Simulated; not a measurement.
```sh
dft run in.yaml --threads 2 --pin off --events-out ev --progress --plain --max-ram 4352MiB
```

```yaml
crystal:
  periodic: [false, false, false]
  atoms:
    - {symbol: Cl, position_ang: [0.823995, -2.781076, 2.871870]}
    - {symbol: C, position_ang: [0.116107, 0.093729, -0.375605]}
    - {symbol: Cl, position_ang: [0.930579, -1.150191, 0.365115]}
    - {symbol: H, position_ang: [0.587094, 1.000535, 0.067897]}
basis:
  gaussian: {orbitals: "def2-TZVPPD.json"}
total_charge: -1
hamiltonian: {xc: {name: wB97M-V}}
```

What structure does this define?

Formula CHCl2(-). Judged by distances it falls into 2 fragments: Cl, CHCl. This geometry has C1 symmetry. Coordination: 1 C bent.

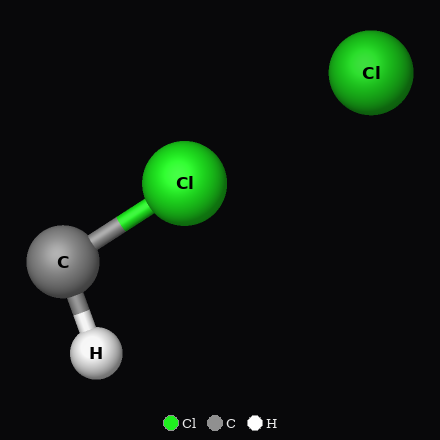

Run time: the wB97M-V/def2-TZVPPD run behind this (4 atoms in its input) needed 6 s of wall time on 2 threads of Arm Neoverse V2. The host was shared with other jobs. The program was a development build.
